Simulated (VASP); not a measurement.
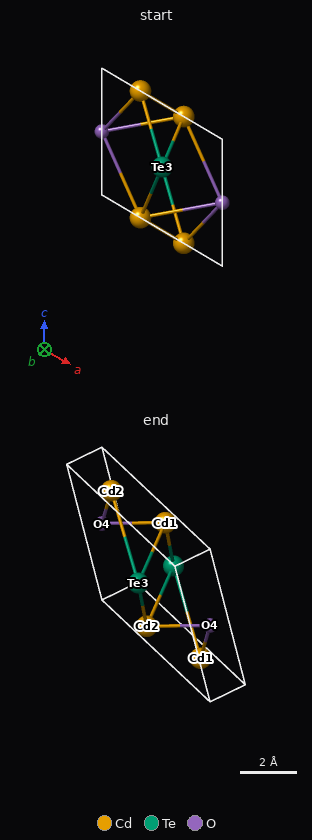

The structure of crystalline Cd₂TeO (a generated structure, set up in Immm) before (top) and after (bottom) a relaxation, at one scale.

A ball-and-stick model of the cell of the calculation, seen along the b axis.

The run lets cell and atoms move.

Theory: Kohn-Sham DFT of a periodic cell, PBE, VASP PAW PBE potentials, recommended in VASP.

The input:
```
PREC = Normal
ENCUT = 520
EDIFF = 1E-4
ISMEAR = 0
SIGMA = 0.15
LREAL = F
LASPH = T
NELM = 60
ALGO = Fast
ISIF = 3
LWAVE = F
LCHARG = F
GGA = PE
IBRION = 2
NSW = 24
EDIFFG = -0.08
```

Launched with:
```bash
cat potpaw_PBE.64/Cd/POTCAR potpaw_PBE.64/Te/POTCAR potpaw_PBE.64/O/POTCAR > POTCAR
mpirun -np 1 vasp_std > vasp.out
```

Question: What changed between the two?

Answer: The relaxation stopped without meeting its thresholds, so the last structure isn't shown to be converged. The energy falls by 895 meV per atom in 23 geometry steps. Largest force component: 5 eV/Å at the start, 0.021 eV/Å at the end. Pressure: 0.13 GPa at the start and −0.39 GPa at the end. The largest moves relative to the cell, 0.065 Å, are those of Cd1 and Cd2. Cd2 goes along [−1 −1 0]. Te and O stay in place. The volume changes by −13.0 %, with a = b = c 5.112 → 5.344 Å (+4.5 %), α 117.0° → 105.9°, β 111.3° → 141.8°, γ 100.6° → 86.5°. Near-neighbour distances that change, for instance: Te3–Te3 5.773 → 3.497 Å, Cd1–O4 3.116 → 2.280 Å, Cd1–O4 (another image) 3.393 → 4.031 Å, Cd1–Te3 2.917 → 3.535 Å. The space group stays Immm (No. 71). At step 9 the optimiser overshot: the energy rose above the start, and later steps came back. The volume changes by over a tenth within one run on a fixed set of plane waves, so the end point should be relaxed again from the new cell. It ran on 1 thread of Intel(R) Xeon(R) Platinum 8259CL CPU @ 2.50GHz (Skylake/Cascade Lake), with other jobs on the host.

The PBE cell relaxation behind this (4 atoms in its input) lasted 7.5 min of wall time on one MPI rank of Intel Xeon Platinum 8259CL (Skylake/Cascade Lake). The machine was shared with other jobs.
